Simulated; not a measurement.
U³⁷⁺ (Z = 92, 55 electrons); electrons: [Kr] 4d10 4f9 (4f5/2: 6, 4f7/2: 3). Level of theory: Dirac Kohn-Sham, PBE, spin-unpolarised, spherical densities, finite nucleus. Computed with the in-house radial solver.

```
Z 92
configuration [Kr] 4d10 4f9 5s0 5p0
relativity Dirac
functional pbe,pbe
spin unpolarised
j_filling energy
nucleus finite rms 5.8571 fm
c 137.035999084
```

Wanted: the number of electrons inside radius r (solid) and the radial density 4πr²ρ (dashed).

The count levels off at 55 electrons. Half of them lie within 0.188 bohr, 90 % within 0.422 bohr and 99 % within 0.606 bohr. The radial density has minima at 0.0182, 0.0749 and 0.217 bohr, where the count stands at 2.1, 11.0 and 30.4; these part the shells that the density resolves.

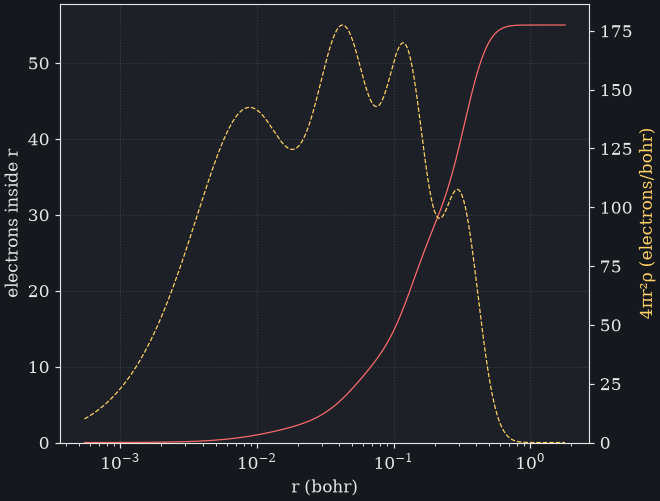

Cost: the run behind this took 0.09 s of wall time on one thread (processor not recorded).
